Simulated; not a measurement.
# The network of 63SiO₂–37Rb₂O (mol %) glass

A 63SiO₂–37Rb₂O (mol %) glass at 3.48 g/cm³. 105 atoms were held at 5000 K as a melt, then quenched to 300 K at 30 K/ps, with the pair potential of Pedone and co-workers (2006); then Rb took the place of K. After that the atoms were relaxed with PBE in the fixed cell. At this density PBE finds a pressure of 3.1 GPa: the cell would rather grow.

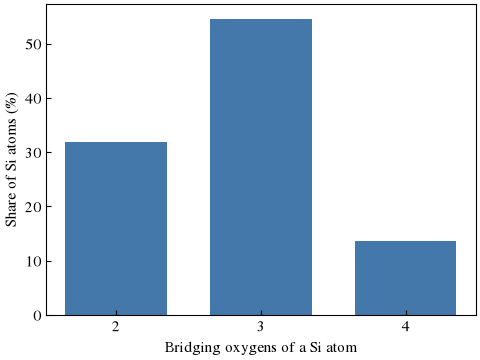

All 22 Si atoms have four oxygen neighbours. Bonds to Rb aren't counted here. An oxygen bridges where it is bound to two or more Si atoms: 31 of the 57 oxygens do, 26 hang on one such atom. On average a Si atom has 2.82 bridging oxygens. The composition alone fixes this mean: with 57 oxygens for 22 fourfold Si atoms and no oxygen left over, it has to be 8 − 2 × 57/22 = 2.82. The spread about it is the melt's doing. Neighbouring units (each a Si atom with its oxygens) share one corner each, never an edge.

Values given without a source come from calculations.

The run (relaxation of atoms, PBE, Rb26Si22O57, 105 atoms, k-mesh 1×1×1, cutoff 420 eV) took 6.7 min on 8 threads of Arm Neoverse V1, shared host.
